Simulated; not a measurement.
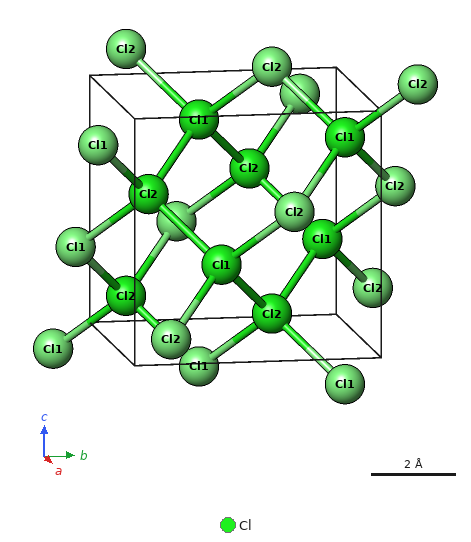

**Figure 1.** The structure as given in the input (ball-and-stick view of the cell 4 times as large as that of the calculation, set on its symmetry axes, seen slightly off an axis; neighbours outside the cell are drawn fainter; atoms are numbered from 1 in the order of the input). An atom can appear more than once, as a periodic image. Near neighbours in the periodic cell (some may lie outside the picture): Cl has 4 Cl at 2.61 Å.

Cl: geometry relaxation

System: Cl (Fd-3m, 2 atoms in the cell).
Method: DFT, PBEsol, PAW with the program's default frozen-core files, scalar-relativistic, no spin polarisation.

The structure was built on a prototype by a generator; it need not be a known phase. It belongs to a series of runs on one base structure; here: cell relaxed at zero pressure. Figures and captions count atoms from 1; the log counts them from 0 in places.

### Log
```
Engine: dft, aarch64-unknown-linux-gnu
Pseudopotentials: kind: paw
Pseudopotential: Cl, paw, valence charge 7, recommended cutoff 420 eV (normal), Cl.paw
Functional definition: PBEsol
  exchange = pbesol_x
  correlation = pbesol_c
Crystal: 2 atoms, lattice volume = 55.000 Å³
Basis set: ecut = 420 eV, 1067 PW (Γ), exchange–correlation on 60×60×60 points (8 copies of the dense FFT grid, shifted against one another)
Bands: 11, of which v1, the nominal top of the filled ones, is band 7 counted from 1 (6 counted from 0)
Symmetry: 48 space group operations
Space group: Fd-3m (ITA 227), of the structure as read, at distance tolerance 3.8e-5 Å
k-points: 72 of 1728
Non-local potential: Cl, projectors of the file, l = 0: 2, l = 1: 2, l = 2: 2
PAW form: soft (Blöchl's): semilocal exchange-correlation on the pseudo side does not see the compensation charge
PAW frozen core: Cl, regenerated for the run's functional, and the local potential with it (the file was generated under x = pbe(κ = 0.804, μ = 0.2195149727645171), c = pbe(β = 0.06672455060314922))
PAW one-centre angular grid: Cl, 110 points (default); XC on 64 Gauss nodes
Initial density: superposition of atomic densities (neutral atoms: chi_scale 0, normalization atom), corrected by the library's trained network
Initial wavefunctions: pseudopotential atomic-orbital guess
Functional: x = pbesol(κ = 0.804, μ = 0.12345679012345678), c = pbesol(β = 0.046)
SCF iter   1: F=—  HF=-2119.934387 eV  |F-HF|=—  |Δ(HF+E_count)|=         —  Δρ=4.40e-3  dr2=1.25e-2  ethr=1.77e-3  ⟨swp⟩=6.4  Hψ=5300  notcnv=0
preconditioner: auto → LDOS  [metal: Δε(μ)=0.018 eV  Ē_g=12.678 eV  σ=0.100 eV  W_gap=0.05  n_scr=14 (ndim 8)  ℏωp=18.7 eV  f_vac=0.160  D(μ)=3.59/eV (n_scr^D=26)  β→1.0]
SCF iter   2: F=—  HF=-2119.931738 eV  |F-HF|=—  |Δ(HF+E_count)|=   2.65e-3  Δρ=1.17e-3  dr2=7.74e-4  ethr=8.91e-5  ⟨swp⟩=2.1  Hψ=2013  notcnv=0
SCF iter   3: F=—  HF=-2119.932190 eV  |F-HF|=—  |Δ(HF+E_count)|=   4.52e-4  Δρ=2.41e-4  dr2=4.68e-5  ethr=5.53e-6  ⟨swp⟩=2.0  Hψ=1310  notcnv=0
SCF iter   4: F=—  HF=-2119.932187 eV  |F-HF|=—  |Δ(HF+E_count)|=   3.34e-6  Δρ=2.17e-5  dr2=1.08e-7  ethr=3.34e-7  ⟨swp⟩=2.0  Hψ=1259  notcnv=0
iter 5 did not close the SCF: its close was put off for the readings that it lacked (scf_convergence_deferred on its scf_iter line)
SCF iter   5: F=-2119.932188 eV  HF=-2119.932188 eV  |F-HF|=8.46e-9  |Δ(HF+E_count)|=   7.77e-7  Δρ=2.32e-6  dr2=1.76e-9  ethr=7.72e-10  ⟨swp⟩=2.0  Hψ=1366  notcnv=0
SCF iter   6: F=-2119.932188 eV  HF=-2119.932188 eV  |F-HF|=7.28e-12  |Δ(HF+E_count)|=   9.50e-9  Δρ=1.51e-7  dr2=8.28e-12  ethr=1.26e-11  ⟨swp⟩=1.0  Hψ=2422  notcnv=0
SCF 1 converged in 6 iterations: F = -2119.932188 eV  dr2 = 8.28e-12
  greatest PAW one-centre occupation: 0.924 electrons in one spin orbital (limit 2), on the Cl atom at site 1 (counted from 0), in its partial waves of l = 0
relax step   1: F+E_penalty+E_count = -2119.93218792 eV  Δ(F+E_penalty+E_count) = +0.000e0 eV  max|allowed force component| = 4.626e-18 eV/Å  Δτ_max = 0.0000 Å  P = +4.018 GPa  Ω = 55.000 Å³  (6 SCF iters, dr2 threshold 1.00e-7 eV, accepted)
Crystal: 2 atoms, lattice volume = 60.149 Å³
Basis set: ecut = 420 eV, 1243 PW (Γ), exchange–correlation on 60×60×60 points (8 copies of the dense FFT grid, shifted against one another)
Initial density: handed on by an earlier stage of this run
Initial wavefunctions: those handed on with the density
iter 1 solved again at ethr=9.39e-6 eV; its pass at ethr=3.10e-3 eV (dr2=1.32e-3 eV) is discarded
SCF iter   1: F=—  HF=-2120.011502 eV  |F-HF|=—  |Δ(HF+E_count)|=         —  Δρ=1.47e-3  dr2=1.14e-3  ethr=9.39e-6  ⟨swp⟩=2.1  Hψ=6110  notcnv=0
preconditioner: auto → LDOS  [metal: Δε(μ)=0.017 eV  Ē_g=12.500 eV  σ=0.100 eV  W_gap=0.04  n_scr=14 (ndim 8)  ℏωp=17.9 eV  f_vac=0.174  D(μ)=4.13/eV (n_scr^D=58)  β→1.0]
SCF iter   2: F=—  HF=-2120.011082 eV  |F-HF|=—  |Δ(HF+E_count)|=   4.20e-4  Δρ=3.15e-4  dr2=4.52e-5  ethr=8.17e-6  ⟨swp⟩=2.4  Hψ=1336  notcnv=0
SCF iter   3: F=—  HF=-2120.011111 eV  |F-HF|=—  |Δ(HF+E_count)|=   2.92e-5  Δρ=8.34e-5  dr2=6.41e-6  ethr=3.23e-7  ⟨swp⟩=2.0  Hψ=1262  notcnv=0
SCF iter   4: F=-2120.011111 eV  HF=-2120.011111 eV  |F-HF|=5.30e-8  |Δ(HF+E_count)|=   5.75e-7  Δρ=9.15e-6  dr2=2.00e-8  ethr=1.43e-9  ⟨swp⟩=3.0  Hψ=3399  notcnv=0
SCF 2 converged in 4 iterations: F = -2120.011111 eV  dr2 = 2.00e-8
  greatest PAW one-centre occupation: 0.922 electrons in one spin orbital (limit 2), on the Cl atom at site 1 (counted from 0), in its partial waves of l = 0
relax step   2: F+E_penalty+E_count = -2120.01111064 eV  Δ(F+E_penalty+E_count) = -7.892e-2 eV  max|allowed force component| = 5.667e-17 eV/Å  Δτ_max = 0.0000 Å  P = +1.118 GPa  Ω = 60.149 Å³  energy of the carried Pulay correction = -4.209e-5 eV  (4 SCF iters, dr2 threshold 2.00e-7 eV, accepted)
Crystal: 2 atoms, lattice volume = 62.401 Å³
iter 1 solved again at ethr=1.09e-6 eV; its pass at ethr=3.10e-3 eV (dr2=1.53e-4 eV) is discarded
SCF iter   1: F=—  HF=-2120.020307 eV  |F-HF|=—  |Δ(HF+E_count)|=         —  Δρ=4.93e-4  dr2=1.34e-4  ethr=1.09e-6  ⟨swp⟩=1.3  Hψ=5929  notcnv=0
preconditioner: auto → LDOS  [metal: Δε(μ)=0.011 eV  Ē_g=12.448 eV  σ=0.100 eV  W_gap=0.03  n_scr=14 (ndim 8)  ℏωp=17.6 eV  f_vac=0.180  D(μ)=4.38/eV (n_scr^D=58)  β→1.0]
SCF iter   2: F=—  HF=-2120.020253 eV  |F-HF|=—  |Δ(HF+E_count)|=   5.41e-5  Δρ=1.06e-4  dr2=5.64e-6  ethr=9.60e-7  ⟨swp⟩=2.4  Hψ=1340  notcnv=0
SCF iter   3: F=—  HF=-2120.020257 eV  |F-HF|=—  |Δ(HF+E_count)|=   4.30e-6  Δρ=2.94e-5  dr2=8.36e-7  ethr=4.03e-8  ⟨swp⟩=2.0  Hψ=1227  notcnv=0
SCF iter   4: F=-2120.020257 eV  HF=-2120.020257 eV  |F-HF|=6.06e-9  |Δ(HF+E_count)|=   9.02e-8  Δρ=3.05e-6  dr2=2.32e-9  ethr=1.43e-9  ⟨swp⟩=4.0  Hψ=2760  notcnv=0
SCF 3 converged in 4 iterations: F = -2120.020257 eV  dr2 = 2.32e-9
  greatest PAW one-centre occupation: 0.921 electrons in one spin orbital (limit 2), on the Cl atom at site 1 (counted from 0), in its partial waves of l = 0
relax step   3: F+E_penalty+E_count = -2120.02025740 eV  Δ(F+E_penalty+E_count) = -9.147e-3 eV  max|allowed force component| = 3.238e-17 eV/Å  Δτ_max = 0.0000 Å  P = +0.217 GPa  Ω = 62.401 Å³  energy of the carried Pulay correction = -5.934e-5 eV  (4 SCF iters, dr2 threshold 2.00e-7 eV, accepted)
Crystal: 2 atoms, lattice volume = 62.967 Å³
iter 1 solved again at ethr=6.39e-8 eV; its pass at ethr=3.10e-3 eV (dr2=8.94e-6 eV) is discarded
SCF iter   1: F=—  HF=-2120.020671 eV  |F-HF|=—  |Δ(HF+E_count)|=         —  Δρ=1.12e-4  dr2=6.95e-6  ethr=6.39e-8  ⟨swp⟩=2.2  Hψ=5779  notcnv=0
preconditioner: auto → LDOS  [metal: Δε(μ)=0.013 eV  Ē_g=12.434 eV  σ=0.100 eV  W_gap=0.03  n_scr=14 (ndim 8)  ℏωp=17.5 eV  f_vac=0.185  D(μ)=4.44/eV (n_scr^D=58)  β→1.0]
SCF iter   2: F=—  HF=-2120.020664 eV  |F-HF|=—  |Δ(HF+E_count)|=   6.98e-6  Δρ=2.41e-5  dr2=2.92e-7  ethr=4.97e-8  ⟨swp⟩=2.5  Hψ=1371  notcnv=0
SCF iter   3: F=-2120.020664 eV  HF=-2120.020664 eV  |F-HF|=1.66e-8  |Δ(HF+E_count)|=   2.23e-7  Δρ=6.76e-6  dr2=4.48e-8  ethr=8.38e-10  ⟨swp⟩=4.0  Hψ=2609  notcnv=0
SCF 4 converged in 3 iterations: F = -2120.020664 eV  dr2 = 4.48e-8
relax step   4: F+E_penalty+E_count = -2120.02066405 eV  Δ(F+E_penalty+E_count) = -4.067e-4 eV  max|allowed force component| = 3.238e-17 eV/Å  Δτ_max = 0.0000 Å  P = +0.018 GPa  Ω = 62.967 Å³  energy of the carried Pulay correction = -6.357e-5 eV  (3 SCF iters, dr2 threshold 1.17e-7 eV, accepted)
Initial wavefunctions: pseudopotential atomic-orbital guess (no wavefunctions were taken with the density)
iter 1 solved again at ethr=7.26e-8 eV; its pass at ethr=3.10e-3 eV (dr2=1.02e-5 eV) is discarded
SCF iter   1: F=—  HF=-2120.020861 eV  |F-HF|=—  |Δ(HF+E_count)|=         —  Δρ=7.18e-5  dr2=2.81e-7  ethr=7.26e-8  ⟨swp⟩=3.7  Hψ=7816  notcnv=0
preconditioner: auto → LDOS  [metal: Δε(μ)=0.013 eV  Ē_g=12.435 eV  σ=0.100 eV  W_gap=0.03  n_scr=14 (ndim 8)  ℏωp=17.5 eV  f_vac=0.183  D(μ)=4.44/eV (n_scr^D=58)  β→1.0]
SCF iter   2: F=—  HF=-2120.020925 eV  |F-HF|=—  |Δ(HF+E_count)|=   6.47e-5  Δρ=3.54e-6  dr2=9.49e-9  ethr=2.01e-9  ⟨swp⟩=2.1  Hψ=1367  notcnv=0
SCF iter   3: F=—  HF=-2120.020925 eV  |F-HF|=—  |Δ(HF+E_count)|=   4.37e-9  Δρ=1.05e-6  dr2=6.56e-10  ethr=6.78e-11  ⟨swp⟩=2.4  Hψ=1354  notcnv=0
SCF iter   4: F=—  HF=-2120.020925 eV  |F-HF|=—  |Δ(HF+E_count)|=  5.02e-10  Δρ=2.30e-7  dr2=5.10e-11  ethr=4.69e-12  ⟨swp⟩=2.0  Hψ=1312  notcnv=0
SCF iter   5: F=-2120.020925 eV  HF=-2120.020925 eV  |F-HF|=0.00e0  |Δ(HF+E_count)|=  9.09e-12  Δρ=7.63e-9  dr2=1.16e-14  ethr=1.00e-12  ⟨swp⟩=5.0  Hψ=3322  notcnv=0
SCF 5 converged in 5 iterations: F = -2120.020925 eV  dr2 = 1.16e-14
relax step   5: F+E_penalty+E_count = -2120.02092547 eV  Δ(F+E_penalty+E_count) = -2.614e-4 eV  max|allowed force component| = 2.660e-17 eV/Å  Δτ_max = 0.0000 Å  P = +0.029 GPa  Ω = 62.967 Å³  stress off target by 2.87e-2 GPa  SCF on the basis re-selected at this cell (its energy is not comparable with the rows above)  (5 SCF iters)
```

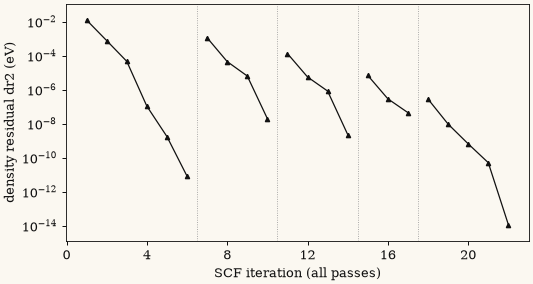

**Figure 2.** Convergence of the self-consistent field: density residual dr2 against the SCF iteration. The dotted lines part the SCF passes of the relaxation: geometry steps, rejected trials and re-solves on a re-selected basis. The 5 passes take 3 to 6 iterations each, 22 in all.

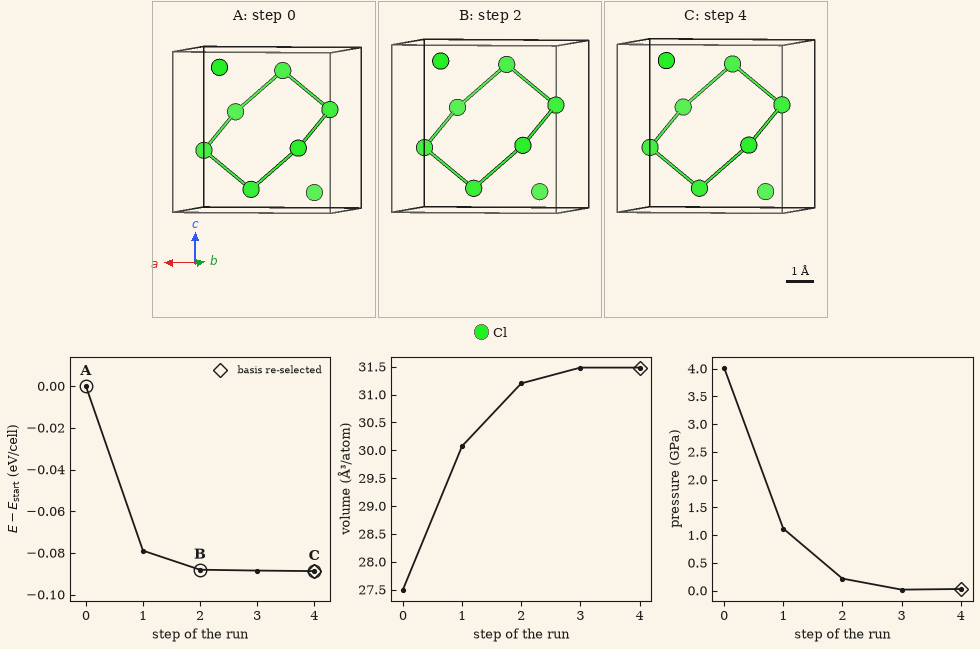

**Figure 3.** Frames of the relaxation (ball-and-stick view of the cell 4 times as large as that of the calculation, set on its symmetry axes, seen at an oblique angle) above the curves, on which the letters mark them (the first geometry is step 0 here and step 1 in the log).

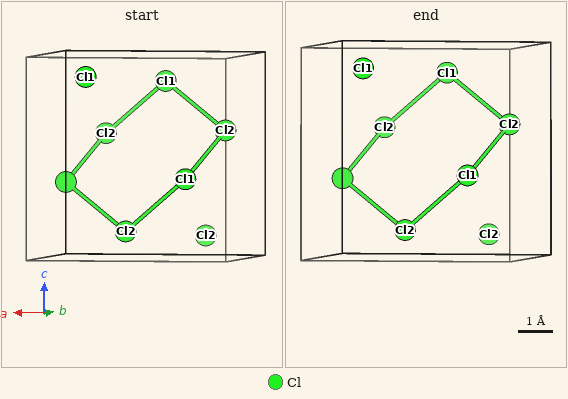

**Figure 4.** Before (left) and after (right) the relaxation, at one scale (ball-and-stick view of the cell 4 times as large as that of the calculation, set on its symmetry axes, seen at an oblique angle). Over 3 geometry steps the energy falls by 88.5 meV per cell of the calculation. All forces vanish by symmetry, so only the cell relaxes. The pressure goes from 4.02 to 0.03 GPa. No atom moves by more than 0.005 Å relative to the cell. Cell: a = b = c 6.037 → 6.315 Å (+4.6 %). Volume +14.5 %. Among the contacts that change: Cl1–Cl2 2.614 → 2.735 Å. The space group stays Fd-3m (No. 227). A last SCF at the same geometry on a re-selected plane-wave basis shifts the energy by −0.3 meV per cell of the calculation. (Atoms are counted from 1 in the order of the input.)

```
basis re-selected at this cell: Δ(F+E_penalty+E_count) = -2.614e-4 eV, ΔP = +0.011 GPa vs the last step (what re-selecting the basis moved, of the pressure what is left beyond the Pulay correction that the steps carried, after the strain that the cell walked since its last selection, with what the two solves' SCF thresholds leave and, on support functions, any second-order correction that the steps lacked; it is no measure of the basis error at this ecutwfc). This SCF's stress stands 2.87e-2 GPa from its target on what of the cell is left free (relax.cell.stress_tol is 5.00e-2 GPa) and its largest allowed force component is 2.66e-17 eV/Å (relax.f_tol is 5.00e-3 eV/Å): within both
SCF converged after 5 iterations
Free energy (F): -2120.020925 eV
Harris-Foulkes:  -2120.020925 eV  (|F-HF|=0.00e0)
Internal energy: -2119.878977 eV  (E = F + TS)
E sigma→0 (E₀):  -2119.949951 eV
Entropy (-TS):   -0.141948 eV (-70.974 meV/atom)
Fermi energy:    0.214096 eV
--- Per-component energies (eV) ---
  E_band       = -76.353302
  E_kinetic    = 316.072860
  E_local      = -584.356216  (includes V_loc(G=0)·N_el)
  E_nonlocal   = 58.372297
  E_hartree    = 182.186459
  E_xc         = -208.144121
  E_vxc        = -237.612902  (∫ρ·V_xc dr)
  E_paw        = -1282.319399  (= ΣΔE_a)
  E_vpaw       = 6.797548  (= ΣTr[D̂ρ^β])
  E_aug_tail   = 0.000193  (compensation charges beyond the density's cutoff)
  E_ewald      = -601.847915
  E_core_change = 0.156864  (= ΣΔE_core)
  E_smearing   = -0.141948  (= −TS)
  E_closure    = 0.000000  (closes the sum)
  Σ components = -2120.020925   (vs F -2120.020925, Δ=0.00e0)
--- Forces (eV/Å), atoms counted from 1 ---
  atom   1  Cl     0.00000000     0.00000000    -0.00000000
  atom   2  Cl     0.00000000    -0.00000000     0.00000000
  max |Σ_I F_I| component: 1.50e-17 eV/Å
--- Stress (GPa, compression-positive) ---
        0.028660      -0.000000      -0.000000
       -0.000000       0.028660      -0.000000
        0.000000      -0.000000       0.028660
  P = ⅓ Tr σ = 0.0287 GPa (0.287 kbar)
--- Relaxed structure (4 steps of the walk, 4 accepted, 1 SCFs on fresh bases) ---
  F+E_penalty+E_count = -2120.02092547 eV   max|allowed force component| = 2.660e-17 eV/Å   (the final SCF, on the basis selected at the relaxed cell)
  cell:  # Å, volume = 62.9674 Å³
    - [-1.5773759125272483e-33, 3.1576342010621414, 3.1576342010621414]
    - [3.1576342010621414, -1.1082434171547909e-33, 3.1576342010621414]
    - [3.1576342010621414, 3.1576342010621414, 1.5180625974568232e-33]
  atoms:
    - { symbol: Cl, position: [-0.125, -0.125, -0.125] }
    - { symbol: Cl, position: [0.125, 0.125, 0.125] }
```

### Trajectory as extended XYZ (Å, eV, eV/Å), 5 frames, from step=1 to step=5
```
2
Lattice="0.0000 3.0184 3.0184 3.0184 0.0000 3.0184 3.0184 3.0184 0.0000" Properties=species:S:1:pos:R:3:forces:R:3 step=1 energy=-2119.93219 pressure_GPa=4.02
Cl   -0.7546   -0.7546   -0.7546    0.0000   0.0000   0.0000
Cl    0.7546    0.7546    0.7546    0.0000   0.0000   0.0000
2
Lattice="0.0000 3.1098 3.1098 3.1098 0.0000 3.1098 3.1098 3.1098 0.0000" Properties=species:S:1:pos:R:3:forces:R:3 step=2 energy=-2120.01111 pressure_GPa=1.12
Cl   -0.7775   -0.7775   -0.7775    0.0000   0.0000   0.0000
Cl    0.7775    0.7775    0.7775    0.0000   0.0000   0.0000
2
Lattice="0.0000 3.1481 3.1481 3.1481 0.0000 3.1481 3.1481 3.1481 0.0000" Properties=species:S:1:pos:R:3:forces:R:3 step=3 energy=-2120.02026 pressure_GPa=0.22
Cl   -0.7870   -0.7870   -0.7870    0.0000   0.0000   0.0000
Cl    0.7870    0.7870    0.7870    0.0000   0.0000   0.0000
2
Lattice="0.0000 3.1576 3.1576 3.1576 0.0000 3.1576 3.1576 3.1576 0.0000" Properties=species:S:1:pos:R:3:forces:R:3 step=4 energy=-2120.02066 pressure_GPa=0.02
Cl   -0.7894   -0.7894   -0.7894    0.0000   0.0000   0.0000
Cl    0.7894    0.7894    0.7894    0.0000   0.0000   0.0000
2
Lattice="0.0000 3.1576 3.1576 3.1576 0.0000 3.1576 3.1576 3.1576 0.0000" Properties=species:S:1:pos:R:3:forces:R:3 step=5 energy=-2120.02092 pressure_GPa=0.03
Cl   -0.7894   -0.7894   -0.7894    0.0000   0.0000   0.0000
Cl    0.7894    0.7894    0.7894    0.0000   0.0000   0.0000
```

The run was set up as follows.

### The input
```yaml
crystal:
  lattice:
    - [0.0, 3.0184053684, 3.0184053684]
    - [3.0184053684, 0.0, 3.0184053684]
    - [3.0184053684, 3.0184053684, 0.0]
  atoms:
    - { symbol: Cl, position: [-0.125, -0.125, -0.125] }
    - { symbol: Cl, position: [0.125, 0.125, 0.125] }
kpoints:
  mp_grid: { grid: [12, 12, 12] }
scf:
  occupations: { method: fermi_dirac, width: 0.1 }
hamiltonian:
  xc: pbesol
  pseudopotentials: { kind: paw }
output:
  forces: true
  stress: true
relax:
  f_tol: 0.005
  max_steps: 40
  cell: {}
```

Launch command:
```bash
dft run input.yaml --threads 1 --pin off --max-ram 2048MiB --backend cpu --events-out ev --progress --plain --runs-dir out
```

### Results in brief

- outcome: converged
- space group (tolerance 0.01 Å): Fd-3m (227)
- electrons treated: 14
- free energy: −2120.0209 eV
- Fermi energy: 0.214 eV
- pressure: 0.03 GPa
- final volume: 62.97 Å³
- largest force (length of the vector) at the end: under 0.001 eV/Å
- final cell: a = 4.466 Å, b = 4.466 Å, c = 4.466 Å, α = 60.00°, β = 60.00°, γ = 60.00°
- hardware: 1 thread of Arm Neoverse V1, 24 GiB of memory available, shared host
- wall time: 9.3 s
- peak memory: 0.33 GiB
